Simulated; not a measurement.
**BH4SSb: energy of protonation at one site, by script**

Aim: the energy of protonation at one site, for BH4SSb, run from a script.

All numbers are computed with an electronic-structure code, driven from Python. Level of theory: Hartree-Fock/def2-SVP.

### 1 The system

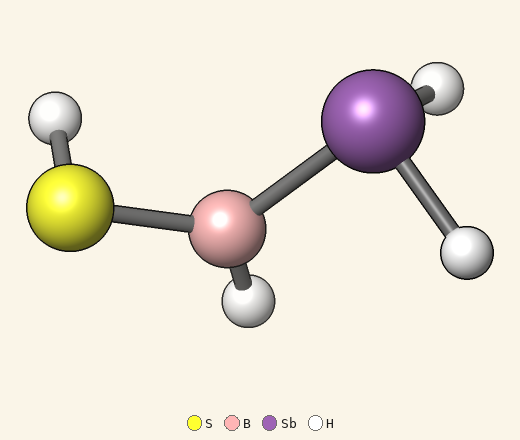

The structure that the script starts from, seen from a chosen angle (sulfur yellow, boron pink, antimony purple, hydrogen white).

No structure file is read: the coordinates are typed or built in the script.

### 2 Script

File pa.py:

```python
# -*- coding: utf-8 -*-
'''Adding a proton to BH4SSb.'''

import dft as az
import numpy as np

GEOMETRY = '''
S    -1.52580   -1.43590   -0.88840
B    -0.12890   -0.23230   -0.60190
Sb    0.69940   -0.01930    1.43740
H    -2.43450   -0.36410   -0.63080
H     0.32600    0.39070   -1.51280
H     0.72610    1.75060    1.32020
H     2.39900   -0.15770    0.83070
'''


def main():
    system = az.Crystal.molecule()
    for line in GEOMETRY.strip().splitlines():
        symbol, *xyz = line.split()
        system = system.atom(symbol, [float(v) for v in xyz])

    calc = (
        system.calculation()
        .basis(gaussian='def2-SVP')
        .functional('hf')
    )
    symbols = [site.symbol for site in system.cartesian_sites]
    start = np.array([site.position_ang for site in system.cartesian_sites], dtype=float)
    data = calc.relax(force_tolerance=0.01).run(threads=1, backend='cpu').report
    end = np.array(data['positions_ang'])

    # put the proton on the side away from the neighbours, slightly off axis
    away = sum((end[0] - end[j]) / np.linalg.norm(end[0] - end[j]) for j in [1, 3]) + np.array([0.15, 0.1, -0.2])
    proton = end[0] + 1.4 * away / np.linalg.norm(away)
    acid = az.Crystal.molecule()
    for symbol, place in zip(symbols, end):
        acid = acid.atom(symbol, place.tolist())
    acid = acid.atom('H', proton.tolist())
    protonated = (
        acid.calculation()
        .basis(gaussian='def2-SVP')
        .functional('hf')
        .charge(1)
        .relax(force_tolerance=0.01, max_steps=80)
    )
    after = protonated.run(threads=1, backend='cpu').report
    xyz = np.array(after['positions_ang'])
    reach = np.linalg.norm(xyz[:-1] - xyz[-1], axis=1)
    print(f'base {data["free_energy_ev"]:.5f} eV, protonated {after["free_energy_ev"]:.5f} eV')
    print(f'the proton ends {reach.min():.3f} A from {symbols[reach.argmin()]}{reach.argmin()}')
    print(f'electronic proton affinity {(data["free_energy_ev"] - after["free_energy_ev"]):.3f} eV')


if __name__ == '__main__':
    main()
```

### 3 The input behind the calls

The package turns the script's settings into the engine's input (first run):

```yaml
crystal:
  periodic: [false, false, false]
  atoms:
    - { symbol: S, position_ang: [-1.5258, -1.4359, -0.8884] }
    - { symbol: B, position_ang: [-0.1289, -0.2323, -0.6019] }
    - { symbol: Sb, position_ang: [0.6994, -0.0193, 1.4374] }
    - { symbol: H, position_ang: [-2.4345, -0.3641, -0.6308] }
    - { symbol: H, position_ang: [0.326, 0.3907, -1.5128] }
    - { symbol: H, position_ang: [0.7261, 1.7506, 1.3202] }
    - { symbol: H, position_ang: [2.399, -0.1577, 0.8307] }
basis:
  gaussian:
    orbitals: def2-SVP
hamiltonian:
  xc: hf
relax:
  f_tol: 0.01
```

### 4 Launch

Run with:

```bash
$ python pa.py
```

Standard output:

```text
base -18058.93333 eV, protonated -18066.66415 eV
the proton ends 1.339 A from S0
electronic proton affinity 7.731 eV
```

It took 67 s on 1 thread of Arm Neoverse V2, shared host; peak memory 0.24 GiB.

### 5 Inputs of later runs

The engine's inputs for the other runs:

Run 2, against run 1:

```diff
@@ -4,7 +4,8 @@
-    - { symbol: S, position_ang: [-1.5258, -1.4359, -0.8884] }
-    - { symbol: B, position_ang: [-0.1289, -0.2323, -0.6019] }
-    - { symbol: Sb, position_ang: [0.6994, -0.0193, 1.4374] }
-    - { symbol: H, position_ang: [-2.4345, -0.3641, -0.6308] }
-    - { symbol: H, position_ang: [0.326, 0.3907, -1.5128] }
-    - { symbol: H, position_ang: [0.7261, 1.7506, 1.3202] }
-    - { symbol: H, position_ang: [2.399, -0.1577, 0.8307] }
+    - { symbol: S, position_ang: [-1.8867777679990092, -0.154698058805967, -0.27132498830113994] }
+    - { symbol: B, position_ang: [-0.13094583485827113, -0.40942868734603305, -0.47877209458180175] }
+    - { symbol: Sb, position_ang: [1.298355191112214, -0.1718665564488245, 1.260206810741383] }
+    - { symbol: H, position_ang: [-2.316650782721257, -0.5013751024595869, -1.4885588053302643] }
+    - { symbol: H, position_ang: [0.29255567713492947, -0.7834078780389446, -1.5317029927830652] }
+    - { symbol: H, position_ang: [0.4600954357910554, 1.0808556298176046, 2.0437181530177813] }
+    - { symbol: H, position_ang: [2.344668081540338, 0.8719206532817513, 0.42083391723710656] }
+    - { symbol: H, position_ang: [-2.5410911160156084, 0.48762047318855284, 0.7866452126325694] }
@@ -15,0 +17 @@
+total_charge: 1.0
@@ -17,0 +20 @@
+  max_steps: 80
```

### 6 What the script built

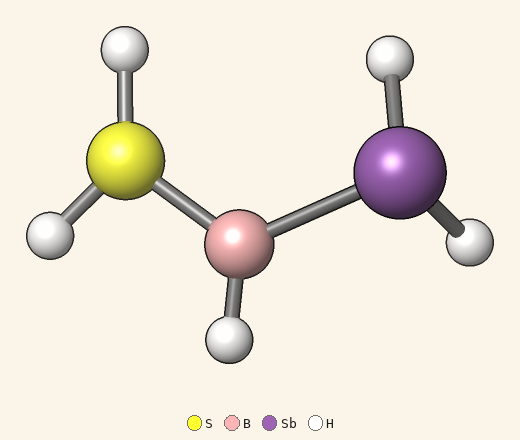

The system of run 2 as the script built it (8 atoms; sulfur yellow, boron pink, antimony purple, hydrogen white).

### 7 Run by run

From the records of these 2 runs:

```csv
run,system,energy (eV),SCF cycles in all,CPU time (s)
1,BH4SSb,-18058.9333,212,44
2,"BH5SSb, charge +1",-18066.6641,100,23
```

Totals carry meaning only in balanced differences at one level of theory.

### 8 The relaxation of run 1, step by step

Step by step:

```csv
step,E - E(step 1) (eV),largest force component (eV/Å)
1,0.0000,1.6757
2,-0.0363,2.3744
3,-0.2693,0.3566
4,-0.3796,0.6822
5,-0.5696,1.5043
6,-0.7821,1.7341
7,-0.9323,0.8873
8,-1.0491,1.1793
9,-1.1242,0.2942
10,-1.1274,0.1263
11,-1.1327,0.0649
12,-1.1281,0.4645
13,-1.1350,0.0856
14,-1.1397,0.1411
15,-1.1418,0.2374
16,-1.1445,0.2969
17,-1.1514,0.4363
18,-1.1790,0.1762
19,-1.2047,0.0998
20,-1.1929,0.5074
21,-1.2151,0.0607
22,-1.2219,0.0869
23,-1.2172,0.3050
24,-1.2254,0.0523
25,-1.2257,0.0520
26,-1.2253,0.0857
27,-1.2262,0.0241
28,-1.2263,0.0096
```

Step 1 is the start. Steps 12, 20, 23, 26 were tried and not accepted.

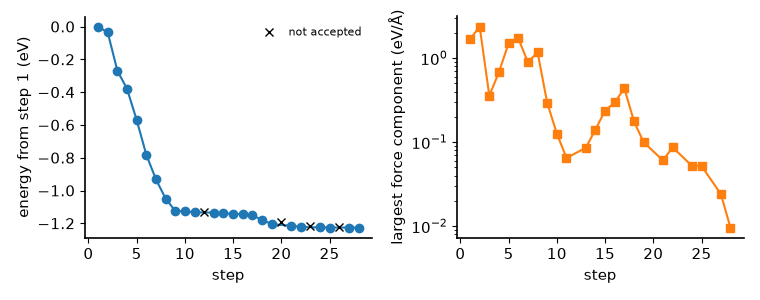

Energy and largest force along the relaxation.

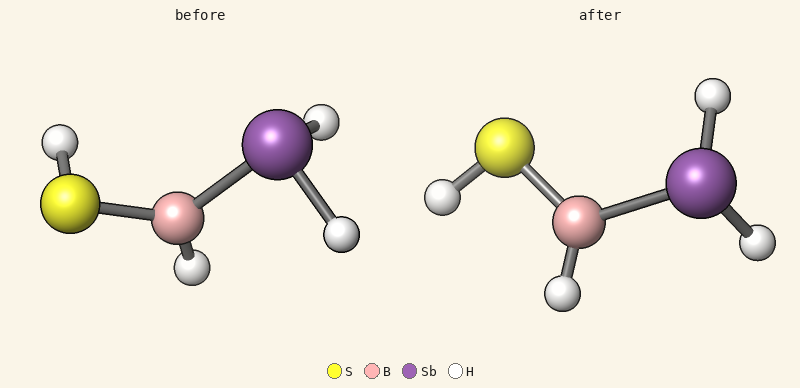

The structure before (left) and after (right) the relaxation, drawn at the same scale.

Before: Bond lengths: S1–B2 1.866 Å, B2–Sb3 2.211 Å, S1–H4 1.429 Å, B2–H5 1.194 Å, Sb3–H6 1.774 Å, Sb3–H7 1.810 Å. Angles: S1–B2–Sb3 119.0°, S1–B2–H5 120.3°, Sb3–B2–H5 120.7°, B2–S1–H4 88.0°, B2–Sb3–H6 92.3°, B2–Sb3–H7 92.0°, H6–Sb3–H7 92.3°.

After: Bond lengths: S1–B2 1.786 Å, B2–Sb3 2.263 Å, S1–H4 1.337 Å, B2–H5 1.195 Å, Sb3–H6 1.699 Å, Sb3–H7 1.700 Å. Angles: S1–B2–Sb3 121.1°, S1–B2–H5 119.7°, Sb3–B2–H5 119.1°, B2–S1–H4 100.0°, B2–Sb3–H6 96.9°, B2–Sb3–H7 94.2°, H6–Sb3–H7 94.5°.

### 9 How the relaxation of run 2 went

The steps of the relaxation:

```csv
step,energy from step 1 (eV),largest force component (eV/Å)
1,0.0000,2.1322
2,-0.7136,1.0580
3,-0.9758,2.2941
4,-1.1189,1.1756
5,-1.1718,0.4857
6,-1.1610,0.4891
7,-1.1888,0.0946
8,-1.1893,0.0301
9,-1.1882,0.1054
10,-1.1900,0.0176
11,-1.1901,0.0137
12,-1.1901,0.0097
```

Step 1 is the start. Steps 6, 9 were tried and not accepted.

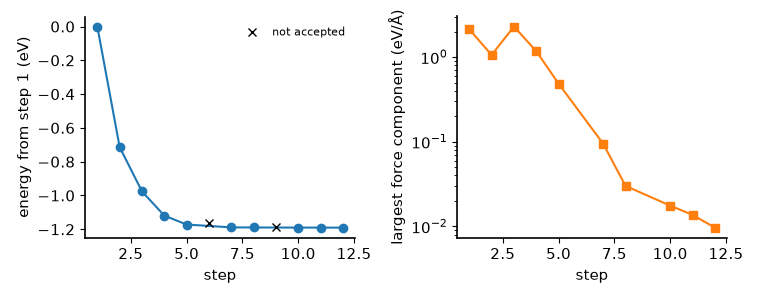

Energy and largest force along the relaxation.

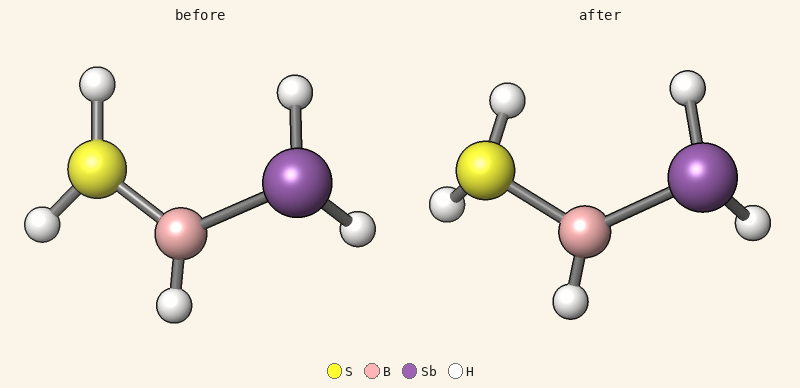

Before and after, at one scale.

Before: Bond lengths: S1–B2 1.786 Å, B2–Sb3 2.263 Å, S1–H4 1.337 Å, B2–H5 1.195 Å, Sb3–H6 1.699 Å, Sb3–H7 1.700 Å, S1–H8 1.400 Å. Angles: S1–B2–Sb3 121.1°, S1–B2–H5 119.7°, Sb3–B2–H5 119.1°, B2–S1–H4 100.0°, B2–S1–H8 127.8°, H4–S1–H8 131.1°, B2–Sb3–H6 96.9°, B2–Sb3–H7 94.2°, H6–Sb3–H7 94.5°.

After: Bond lengths: S1–B2 1.928 Å, B2–Sb3 2.262 Å, S1–H4 1.341 Å, B2–H5 1.189 Å, Sb3–H6 1.698 Å, Sb3–H7 1.692 Å, S1–H8 1.339 Å. Angles: S1–B2–Sb3 123.1°, S1–B2–H5 109.2°, Sb3–B2–H5 127.1°, B2–S1–H4 103.9°, B2–S1–H8 104.7°, H4–S1–H8 98.7°, B2–Sb3–H6 93.6°, B2–Sb3–H7 90.1°, H6–Sb3–H7 95.4°.

### 10 Summary of results

```
                             quantity        value
           electronic proton affinity     7.731 eV
                        runs compared            2
     moves of the relaxation of run 1           23
               energy gained in run 1     1.226 eV
last largest force component of run 1  0.0096 eV/Å
     moves of the relaxation of run 2            9
               energy gained in run 2     1.190 eV
last largest force component of run 2  0.0097 eV/Å
```

In words: Run 1: The relaxation took 23 moves; the largest shift is 1.467 Å, of atom 1 (S). So large a move can change the bonding: the results belong to the relaxed structure. Run 2: The relaxation took 9 moves; the largest shift is 0.433 Å, of atom 4 (H). The proton is put on one chosen atom, which needn't be the most basic site, so the molecule's proton affinity can be higher; the ends are stationary points, not checked by frequencies, and zero-point and thermal terms count only where printed. def2 sets replace the cores of elements past krypton by effective core potentials.
